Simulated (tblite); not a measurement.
## Dissociation calculation of C₂H₁₀Ge₂Si

The run: dissociation calculation of C₂H₁₀Ge₂Si. Method and program: GFN2-xTB, R-SCC (tblite 0.8.0).

The geometry comes from this level: GFN2-xTB.

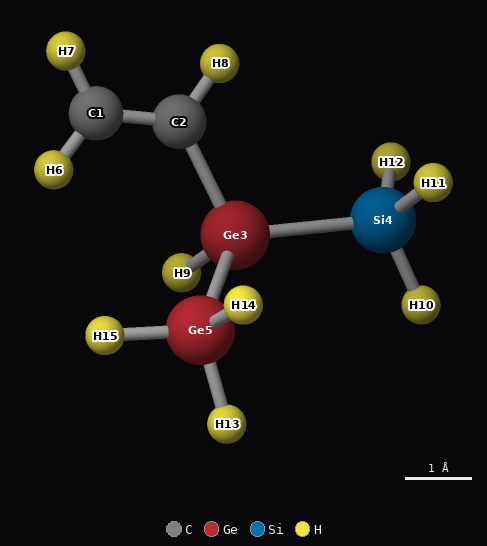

**Figure 1.** The input geometry (ball-and-stick view, seen at a tilt; atoms are numbered from 1 in the order of the input). Sticks mark near contacts.

## Results in brief

| quantity | value |
| --- | --- |
| outcome | converged |
| total energy | −14.917714 hartree |
| basis functions | 45 |
| largest force | 0.020 eV/Å |
| HOMO | −10.31 eV |
| LUMO | −6.19 eV |
| dipole moment | 1.57 D |
| hardware | 1 thread of Intel Xeon @ 2.50GHz (Skylake/Cascade Lake), 189 GiB of memory available, shared host |
| peak memory | 0.07 GiB |

## The input (run.py)
```python
"""GFN2-xTB bond snapping energies"""
import json
import numpy as np
from tblite.interface import Calculator
from tblite.interface import symbols_to_numbers

symbols = list(map(str, np.loadtxt("geom.xyz", skiprows=2, usecols=0, dtype=str, ndmin=1)))
numbers = np.array(symbols_to_numbers(symbols))
positions = np.loadtxt("geom.xyz", skiprows=2, usecols=(1, 2, 3), ndmin=2) / 0.529177210903

def run(atoms, charge, uhf):
    calc = Calculator("GFN2-xTB", numbers[atoms], positions[atoms], charge=charge, uhf=uhf)
    calc.set("verbosity", 0)
    return calc.singlepoint()

wfn = run(list(range(len(numbers))), 0, 0)
a, b = [0, 1, 2, 3, 4, 5, 6, 7, 8, 10, 11, 12, 13, 14], [9]  # atoms on either side of the bond
channels = [[0, 1, 0, 1], [1, 0, -1, 0]]  # charge and unpaired electrons of a, then of b
print(f"whole molecule: E = {wfn.get('energy'):.8f} Eh")
print("fragment a:", " ".join(symbols[i] for i in a), "  fragment b:", " ".join(symbols[i] for i in b))
de = []
for qa, na, qb, nb in channels:
    ea, eb = run(a, qa, na).get("energy"), run(b, qb, nb).get("energy")
    de.append(float(ea + eb - wfn.get("energy")))
    print(f"a({qa:+d}, {na}) + b({qb:+d}, {nb}): E(a) = {ea:.6f}, E(b) = {eb:.6f} Eh, snapping energy {de[-1] * 2625.4996:.3f} kJ/mol")
out = {k: np.asarray(wfn.get(k)).tolist() for k in ("energy", "gradient", "charges", "dipole", "orbital-energies", "orbital-occupations")}
out.update(symbols=symbols, positions=(positions * 0.529177210903).tolist(), snap=de)
json.dump(out, open("results.json", "w"))
```

## File geom.xyz
```
15
start geometry
C     -2.391640    -0.727050     0.744000
C     -1.201200    -1.132830     0.335960
Ge     0.413060    -0.005990     0.414500
Si     2.332670    -1.137210    -0.346210
Ge    -0.147630     2.096940    -0.609590
H     -2.532710     0.261650     1.157380
H     -3.275580    -1.345900     0.689590
H     -1.101140    -2.129800    -0.078210
H      0.544640     0.346300     1.896230
H      3.524700    -0.301090    -0.201070
H      2.182110    -1.489760    -1.759960
H      2.529300    -2.370180     0.417520
H      0.901020     3.167620    -0.476990
H     -0.380950     2.014930    -2.093660
H     -1.396660     2.752360    -0.089490
```

Launched with:
```bash
python run.py
```

## What the program printed
```
whole molecule: E = -14.91771387 Eh
fragment a: C C Ge Si Ge H H H H H H H H H   fragment b: H
a(+0, 1) + b(+0, 1): E(a) = -14.354381, E(b) = -0.393483 Eh, snapping energy 445.942 kJ/mol
a(+1, 0) + b(-1, 0): E(a) = -13.948608, E(b) = -0.610747 Eh, snapping energy 940.873 kJ/mol
```

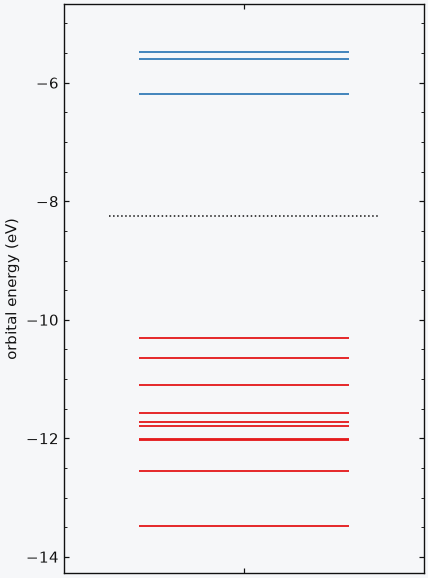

**Figure 2.** Orbital energies near the frontier; the dotted line parts filled from empty levels, and levels within 0.02 eV of each other stand side by side. Highest filled −10.31 eV, lowest empty −6.19 eV, 4.12 eV apart.

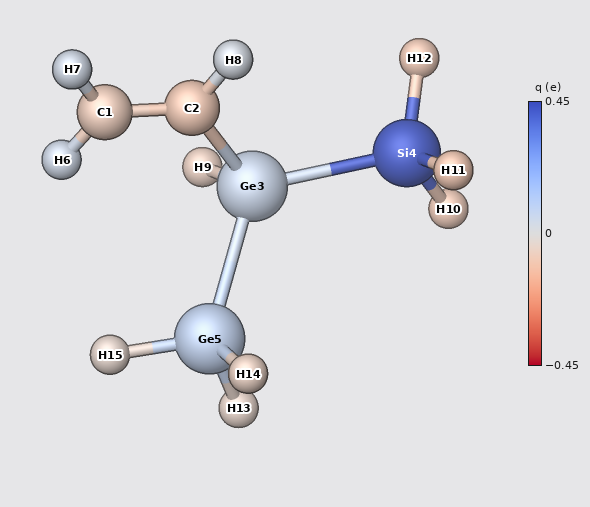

**Figure 3.** Mulliken charges, as the colour of each atom (ball-and-stick view, seen at a tilt; atoms are numbered from 1 in the order of the input). By element: C −0.09 to −0.07, Ge +0.05 to +0.08, Si +0.43 and H −0.10 to +0.04 e.

The tblite run behind this (15 atoms in its input) took 0.42 s (wall time) on one thread of Intel Xeon at 2.5 GHz (Skylake/Cascade Lake). The machine was shared with other jobs, which can slow a run.
